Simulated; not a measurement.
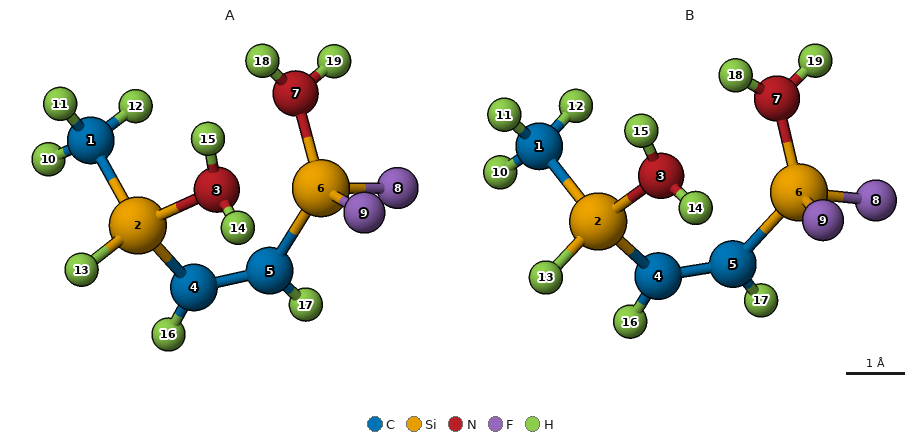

Two geometries of C₃H₁₀F₂N₂Si₂, drawn at one scale. One is the start of a relaxation, the other its converged end. A ball-and-stick model, seen at a tilt.

Theory: RKS PBE0-D4/def2-TZVP. Settings: force threshold 0.005 eV/Å; at most 150 steps.

**Which geometry has the lower energy?**

Structure B is the relaxed one. The start comes from PBE-D4/def2-SVP. The atom that moves furthest after the best rigid fit is H15 (0.52 Å). By element the largest moves are H 0.52 Å, N 0.40 Å, F 0.39 Å, Si 0.38 Å, C 0.23 Å. Among the contacts that change: N3–Si6 2.295 → 3.001 Å, Si2–Si6 3.287 → 3.608 Å, Si2–N3 1.802 → 1.732 Å, Si6–F8 1.665 → 1.598 Å. Among the angles between lasting bonds that change: Si2–C4–C5 115.6° → 125.2°, N3–Si2–C4 98.0° → 106.4°, C5–Si6–F8 96.6° → 104.5°. The energy falls by 4.50 kcal/mol in 26 accepted moves (27 points after the start). The largest force component goes from 1 to 0.0024 eV/Å. The line search rejected the trial step at point 10 of the run, counted from 0. The forces were under the threshold at step 19 (counted from 0), but the run went on from there.

Cost: the PBE0-D4/def2-TZVP relaxation behind this (19 atoms in its input) took 1.7 min (wall time) on one NVIDIA H100 GPU, with 4 threads (processor not recorded). The GPU was shared, so the time is rough. The program was a development build.
